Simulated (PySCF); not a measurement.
C₄H₁₁FSi (TMS-CH2F)

Input

```
{"job": {"kind": "nmr", "xc": "PBE0", "basis": "pcSseg-1"}, "charge": 0, "multiplicity": 1}
C     -0.657004    -1.804572     0.210561
Si    -0.016283    -0.051669    -0.028757
C     -1.162232     0.949332    -1.128914
C      1.722327    -0.052286    -0.737498
C      0.062169     0.829107     1.659722
F      0.555273     2.113591     1.463193
H     -0.716240    -2.323450    -0.759787
H      0.007318    -2.393436     0.862664
H     -1.665415    -1.812012     0.653708
H     -0.829104     1.998631    -1.156487
H     -1.169630     0.565372    -2.161219
H     -2.197625     0.933415    -0.753288
H      2.113161     0.976835    -0.764831
H      1.741007    -0.453457    -1.763104
H      2.407704    -0.657567    -0.123330
H     -0.932949     0.903300     2.135341
H      0.723515     0.302925     2.372215
```

Launched as:

```sh
OMP_NUM_THREADS=1 python probes_run.py task.json out
```

Geometry: PBE0-D3(BJ)/def2-SVP.

Level of theory: PySCF, PBE0/pcSseg-1, SCF density, gas phase, non-relativistic.

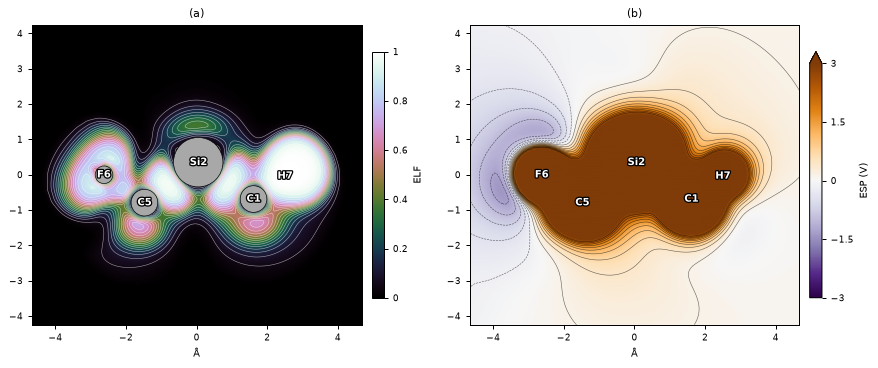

Figure 1. (a) ELF; (b) molecular electrostatic potential on the plane of atoms Si2, C5 and F6. Grey discs cover the atomic cores in the ELF map.

> Read the bonding off the picture.

- The section cuts through C, Si, F and H sites.
- C–F (1.39 Å): the ELF peaks at about 0.80 between the atoms; a polar covalent bond.
- C–Si (1.88 Å): the ELF peaks at about 0.95 between the atoms: a covalent bond.
- C–H (1.10 Å): the ELF climbs to about 1 towards the hydrogen, as it does in any bond to H; an ordinary covalent bond to hydrogen.
- The ELF also peaks beside F6, away from the bonds: lone-pair regions.
- In this plane, outside the dense part of the molecule, the potential is most negative (−1.4 V) near F6.

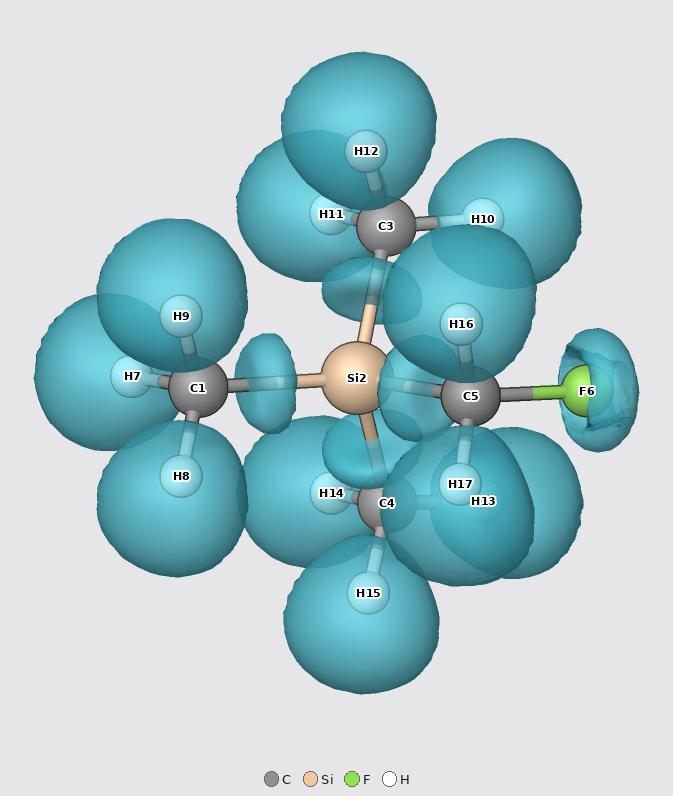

Figure 2. Isosurface of the ELF at 0.85 (cyan), seen at a tilt. Core shells and regions of very low density are left out.

> What do the ELF domains correspond to?

At this value the surface marks out four regions between bonded C–Si atoms (shared pairs), eleven regions around hydrogen nuclei and one region wrapped around F (its lone pairs, merged into a ring or cap).

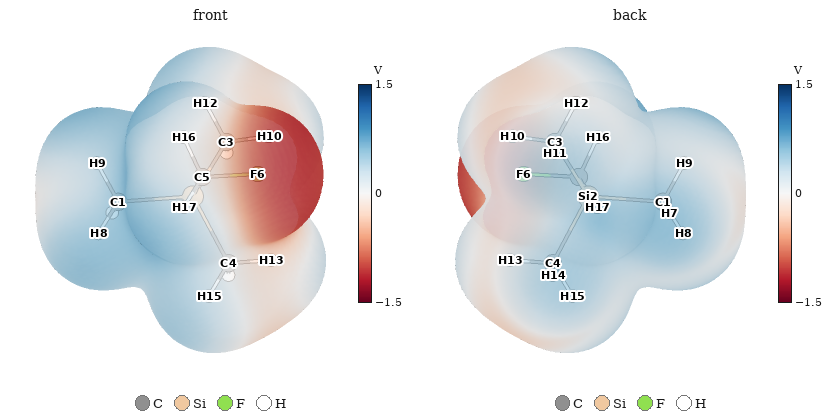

Figure 3. The molecular electrostatic potential painted on the density surface at 0.001 e/bohr³, seen from the front and from behind; red is negative and blue positive.

> Where is the surface potential most negative and most positive?

The most negative region (about −1.1 V) lies over F6, the most positive (about +0.7 V) over Si2, C5, H16 and H17.

> What dipole moment does the calculation give?

Its dipole moment is 1.92 D.

Run time: the PBE0/pcSseg-1 NMR shielding run behind this (17 atoms in its input) took 18 s of wall time on one thread (processor not recorded).
